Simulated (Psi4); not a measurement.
**Single-point calculation, with input and output: AlCl₂F (part 1 of 2)**

System: AlCl₂F, SMILES [F][Al]([Cl])[Cl].
Method: MP2/aug-cc-pV(D+d)Z, UHF (Psi4 1.11).

The geometry comes from this level: GFN2-xTB.

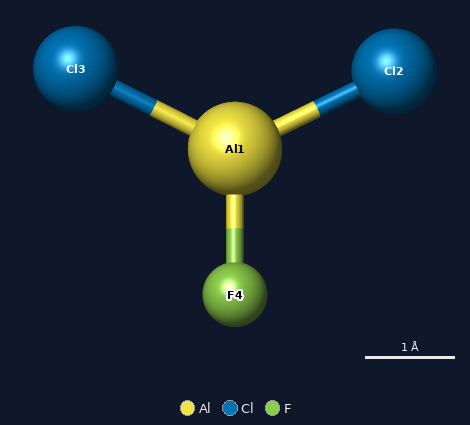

Fig. 1: The input geometry (ball-and-stick view, seen at a tilt; atoms are numbered from 1 in the order of the input). Sticks mark near contacts.

**Input (input.json)**
```
{
  "schema_name": "qcschema_input",
  "schema_version": 1,
  "molecule": {
    "schema_name": "qcschema_molecule",
    "schema_version": 2,
    "symbols": ["Al", "Cl", "Cl", "F"],
    "geometry": [-0.03341036, -0.05576582, -5.669e-05, 3.76987134, -0.35247172, 0.0269097, -2.10071405, 3.14987109, -0.03068915, -1.63574693, -2.74163356, 0.00383614],
    "molecular_charge": 0,
    "molecular_multiplicity": 1,
    "fix_com": true,
    "fix_orientation": true
  },
  "driver": "energy",
  "model": {
    "method": "mp2",
    "basis": "aug-cc-pV(D+d)Z"
  },
  "keywords": {
    "reference": "uhf",
    "scf_type": "pk",
    "freeze_core": true,
    "mp2_type": "conv",
    "diis": false,
    "maxiter": 80
  }
}
```

Launch command:
```bash
psi4 --qcschema input.json -n 1 --memory 1600MB
```

**What the program printed**
```
Psi4 1.11 release

   => Loading Basis Set <=

    Name: AUG-CC-PV(D+D)Z
    Role: ORBITAL
    Keyword: BASIS

         ---------------------------------------------------------
                                   SCF
                              UHF Reference
                        1 Threads,   1525 MiB Core
         ---------------------------------------------------------

  ==> Geometry <==

    Molecular point group: c1
    Full point group: C1

    Geometry (in Bohr), charge = 0, multiplicity = 1:

       Center              X                  Y                   Z               Mass
    ------------   -----------------  -----------------  -----------------  -----------------
         AL          -0.033410360000    -0.055765820000    -0.000056690000    26.981538530000
         CL           3.769871340000    -0.352471720000     0.026909700000    34.968852682000
         CL          -2.100714050000     3.149871090000    -0.030689150000    34.968852682000
         F           -1.635746930000    -2.741633560000     0.003836140000    18.998403162730

  Running in c1 symmetry.

  Rotational constants: A =      0.15872  B =      0.07367  C =      0.05032 [cm^-1]
  Rotational constants: A =   4758.24680  B =   2208.69261  C =   1508.48227 [MHz]
  Nuclear repulsion =  247.327666126931831

  Charge       = 0
  Multiplicity = 1
  Electrons    = 56
  Nalpha       = 28
  Nbeta        = 28

  ==> Algorithm <==

  SCF Algorithm Type is PK.
  DIIS disabled.
  MOM disabled.
  Fractional occupation disabled.
  Guess Type is SAD.
  Energy threshold   = 1.00e-08
  Density threshold  = 1.00e-08
  Integral threshold = 1.00e-12

  ==> Primary Basis <==

  Basis Set: AUG-CC-PV(D+D)Z
    Blend: AUG-CC-PV(D+D)Z
    Number of shells: 45
    Number of basis functions: 119
    Number of Cartesian functions: 130
    Spherical Harmonics?: true
    Max angular momentum: 2

  ==> Integral Setup <==

  Using in-core PK algorithm.
   Calculation information:
      Number of atoms:                   4
      Number of AO shells:              45
      Number of primitives:            187
      Number of atomic orbitals:       130
      Number of basis functions:       119

      Integral cutoff                 1.00e-12
      Number of threads:                 1

  Performing in-core PK
  Using 50986740 doubles for integral storage.
  We computed 510830 shell quartets total.
  Whereas there are 536130 unique shell quartets.

  ==> DiskJK: Disk-Based J/K Matrices <==

    J tasked:                  Yes
    K tasked:                  Yes
    wK tasked:                  No
    Memory [MiB]:             1144
    Schwarz Cutoff:          1E-12

  Minimum eigenvalue in the overlap matrix is 1.1659793097E-03.
  Reciprocal condition number of the overlap matrix is 2.0165230942E-04.
    Using symmetric orthogonalization.

  ==> Pre-Iterations <==

  SCF Guess: Superposition of Atomic Densities via on-the-fly atomic UHF (no occupation information).

   -------------------------
    Irrep   Nso     Nmo
   -------------------------
     A        119     119
   -------------------------
    Total     119     119
   -------------------------

  ==> Iterations <==

                        Total Energy        Delta E     RMS |[F,P]|

   @UHF iter SAD: -1259.85229914499268   -1.25985e+03   0.00000e+00
   @UHF iter   1: -1260.55190330972823   -6.99604e-01   3.48820e-03 ADIIS
   @UHF iter   2: -1260.59520007117749   -4.32968e-02   2.29401e-03 ADIIS
   @UHF iter   3: -1260.61290292418857   -1.77029e-02   1.11655e-03 ADIIS
   @UHF iter   4: -1260.61648289484924   -3.57997e-03   6.42293e-04 ADIIS
   @UHF iter   5: -1260.61797166648694   -1.48877e-03   2.51971e-04 ADIIS
   @UHF iter   6: -1260.61818803987285   -2.16373e-04   1.10684e-04 ADIIS
   @UHF iter   7: -1260.61823284373213   -4.48039e-05   4.08734e-05
   @UHF iter   8: -1260.61823746308914   -4.61936e-06   2.70861e-05
   @UHF iter   9: -1260.61823932035668   -1.85727e-06   1.82523e-05
   @UHF iter  10: -1260.61824011554836   -7.95192e-07   1.22608e-05
   @UHF iter  11: -1260.61824046729021   -3.51742e-07   8.26592e-06
   @UHF iter  12: -1260.61824062501910   -1.57729e-07   5.56685e-06
   @UHF iter  13: -1260.61824069628142   -7.12623e-08   3.75299e-06
   @UHF iter  14: -1260.61824072856666   -3.22852e-08   2.52899e-06
   @UHF iter  15: -1260.61824074321589   -1.46492e-08   1.70483e-06
   @UHF iter  16: -1260.61824074986862   -6.65273e-09   1.14900e-06
   @UHF iter  17: -1260.61824075288905   -3.02043e-09   7.74516e-07
   @UHF iter  18: -1260.61824075426057   -1.37152e-09   5.22027e-07
   @UHF iter  19: -1260.61824075488448   -6.23913e-10   3.51875e-07
   @UHF iter  20: -1260.61824075516915   -2.84672e-10   2.37171e-07
   @UHF iter  21: -1260.61824075529739   -1.28239e-10   1.59864e-07
   @UHF iter  22: -1260.61824075535651   -5.91172e-11   1.07753e-07
   @UHF iter  23: -1260.61824075538107   -2.45564e-11   7.26295e-08
   @UHF iter  24: -1260.61824075539425   -1.31877e-11   4.89546e-08
   @UHF iter  25: -1260.61824075540358   -9.32232e-12   3.29972e-08
   @UHF iter  26: -1260.61824075540108    2.50111e-12   2.22412e-08
   @UHF iter  27: -1260.61824075540221   -1.13687e-12   1.49913e-08
   @UHF iter  28: -1260.61824075540653   -4.32010e-12   1.01046e-08
   @UHF iter  29: -1260.61824075540312    3.41061e-12   6.81088e-09
  Energy and wave function converged.

  ==> Post-Iterations <==

   @Spin Contamination Metric:   0.000000000E+00
   @S^2 Expected:                0.000000000E+00
   @S^2 Observed:                0.000000000E+00
   @S   Expected:                0.000000000E+00
   @S   Observed:                0.000000000E+00

    Orbital Energies [Eh]
    ---------------------

    Alpha Occupied:

       1A   -104.846570     2A   -104.846553     3A    -58.576154
       4A    -26.284935     5A    -10.576554     6A    -10.576529
       7A     -8.043629     8A     -8.043605     9A     -8.041293
      10A     -8.041270    11A     -8.041111    12A     -8.041088
      13A     -4.984561    14A     -3.301227    15A     -3.300433
      16A     -3.299035    17A     -1.561103    18A     -1.122001
      19A     -1.109123    20A     -0.698152    21A     -0.644358
      22A     -0.639019    23A     -0.595401    24A     -0.547290
      25A     -0.509259    26A     -0.507411    27A     -0.493520
      28A     -0.484484

    Alpha Virtual:

      29A      0.024376    30A      0.031373    31A      0.039993
      32A      0.040111    33A      0.088256    34A      0.100507
      35A      0.119995    36A      0.122457    37A      0.143481
      38A      0.149674    39A      0.157339    40A      0.168289
      41A      0.168463    42A      0.169715    43A      0.185205
      44A      0.197914    45A      0.214975    46A      0.258883
      47A      0.266221    48A      0.276186    49A      0.335040
      50A      0.337469    51A      0.351893    52A      0.364736
      53A      0.384047    54A      0.389389    55A      0.411588
      56A      0.427499    57A      0.436007    58A      0.460153
      59A      0.461695    60A      0.471792    61A      0.490877
      62A      0.538554    63A      0.550453    64A      0.597544
      65A      0.642388    66A      0.670519    67A      0.714354
      68A      0.717956    69A      0.743138    70A      0.778789
      71A      0.929469    72A      0.941201    73A      0.960846
      74A      0.973263    75A      0.987912    76A      1.054225
      77A      1.136587    78A      1.142478    79A      1.303568
      80A      1.305023    81A      1.313792    82A      1.318657
      83A      1.337796    84A      1.343414    85A      1.365526
      86A      1.367853    87A      1.388610    88A      1.397558
      89A      1.454716    90A      1.480272    91A      1.528127
      92A      1.536364    93A      1.554952    94A      1.656605
      95A      1.733942    96A      1.810535    97A      1.983161
      98A      2.038380    99A      2.397108   100A      2.429474
     101A      2.449767   102A      2.538774   103A      2.663909
     104A      3.302144   105A      4.916457   106A      4.944790
     107A      5.005619   108A      5.084413   109A      5.117713
     110A      5.963792   111A      5.970253   112A      5.973875
     113A      5.977921   114A      5.991303   115A      5.993498
     116A      5.994395   117A      6.006611   118A      6.012447
     119A      6.035618

    Beta Occupied:

       1A   -104.846570     2A   -104.846553     3A    -58.576154
       4A    -26.284935     5A    -10.576554     6A    -10.576529
       7A     -8.043629     8A     -8.043605     9A     -8.041293
      10A     -8.041270    11A     -8.041111    12A     -8.041088
      13A     -4.984561    14A     -3.301227    15A     -3.300433
      16A     -3.299035    17A     -1.561103    18A     -1.122001
      19A     -1.109123    20A     -0.698152    21A     -0.644358
      22A     -0.639019    23A     -0.595401    24A     -0.547290
      25A     -0.509259    26A     -0.507411    27A     -0.493520
      28A     -0.484484

    Beta Virtual:

      29A      0.024376    30A      0.031373    31A      0.039993
      32A      0.040111    33A      0.088256    34A      0.100507
      35A      0.119995    36A      0.122457    37A      0.143481
      38A      0.149674    39A      0.157339    40A      0.168289
      41A      0.168463    42A      0.169715    43A      0.185205
      44A      0.197914    45A      0.214975    46A      0.258883
      47A      0.266221    48A      0.276186    49A      0.335040
      50A      0.337469    51A      0.351893    52A      0.364736
      53A      0.384047    54A      0.389389    55A      0.411588
      56A      0.427499    57A      0.436007    58A      0.460153
      59A      0.461695    60A      0.471792    61A      0.490877
      62A      0.538554    63A      0.550453    64A      0.597544
      65A      0.642388    66A      0.670519    67A      0.714354
      68A      0.717956    69A      0.743138    70A      0.778789
      71A      0.929469    72A      0.941201    73A      0.960846
      74A      0.973263    75A      0.987912    76A      1.054225
      77A      1.136587    78A      1.142478    79A      1.303568
      80A      1.305023    81A      1.313792    82A      1.318657
      83A      1.337796    84A      1.343414    85A      1.365526
      86A      1.367853    87A      1.388610    88A      1.397558
      89A      1.454716    90A      1.480272    91A      1.528127
      92A      1.536364    93A      1.554952    94A      1.656605
      95A      1.733942    96A      1.810535    97A      1.983161
      98A      2.038380    99A      2.397108   100A      2.429474
     101A      2.449767   102A      2.538774   103A      2.663909
     104A      3.302144   105A      4.916457   106A      4.944790
     107A      5.005619   108A      5.084413   109A      5.117713
     110A      5.963792   111A      5.970253   112A      5.973875
     113A      5.977921   114A      5.991303   115A      5.993498
     116A      5.994395   117A      6.006611   118A      6.012447
     119A      6.035618

    Final Occupation by Irrep:
              A
    DOCC [    28 ]
    SOCC [     0 ]
    NA   [    28 ]
    NB   [    28 ]

  @UHF Final Energy: -1260.61824075540312

   => Energetics <=

    Nuclear Repulsion Energy =            247.3276661269318311
    One-Electron Energy =               -2240.3804717770940442
    Two-Electron Energy =                 732.4345648947590917
    Total Energy =                      -1260.6182407554028941

  UHF NO Occupations:
  HONO-2 :   26  A 2.0000000
  HONO-1 :   27  A 2.0000000
  HONO-0 :   28  A 2.0000000
  LUNO+0 :   29  A 0.0000000
  LUNO+1 :   30  A 0.0000000
  LUNO+2 :   31  A 0.0000000
  LUNO+3 :   32  A 0.0000000

Computation Completed

Properties will be evaluated at   0.000000,   0.000000,   0.000000 [a0]

Properties computed using the SCF density matrix

 Multipole Moments:
```

The Psi4 run behind this (4 atoms in its input) took 28 s on one thread of Intel Xeon 6975P-C (Granite Rapids). The host was shared with other jobs, which can slow a run.
